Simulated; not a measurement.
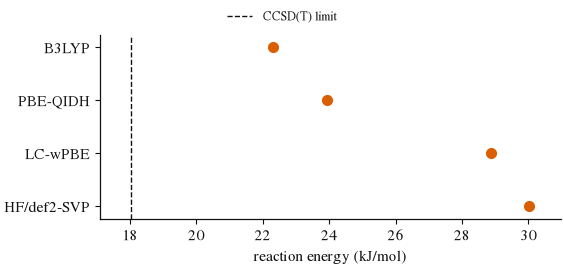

Electronic reaction energy of CH₇BOSi (CB(O)[SiH3]) + InNH₃Br ([NH2][InH][Br]) → BSiH₅O (OB[SiH3]) + CH₅BrInN ([CH3][In]([NH2])[Br]) (SMILES in brackets) at several levels (functionals in def2-TZVPP unless a basis is named), isolated molecules at PBE0-D4 triple-zeta geometries, minima by their frequencies, no zero-point or thermal terms. The line is frozen-core CCSD(T) at the basis limit (MP2 extrapolated from triple and quadruple zeta, plus CCSD(T) less MP2 in a smaller set). PBE-QIDH holds a correlation term that converges slowly with the basis, so part of the distance to the limit is basis error. No dispersion term is added to PBE-QIDH. The distance of HF/def2-SVP to the limit includes basis error. Core potentials past Kr.

> What range do the values span, the line included?

From 18.0 kJ/mol (CCSD(T) limit) to 30.0 kJ/mol (HF/def2-SVP).

> Give the values.

```csv
level,kJ/mol,less CCSD(T) limit
B3LYP,22.3,4.3
PBE-QIDH,23.9,5.9
LC-wPBE,28.9,10.8
HF/def2-SVP,30.0,12.0
CCSD(T) limit,18.0,0.0
```

Known limits of this run: no scalar relativity up to krypton; outer-core shells are correlated without core-valence functions, which makes the correlated values less sure; spin-orbit coupling is left out, and with In it can shift these values.
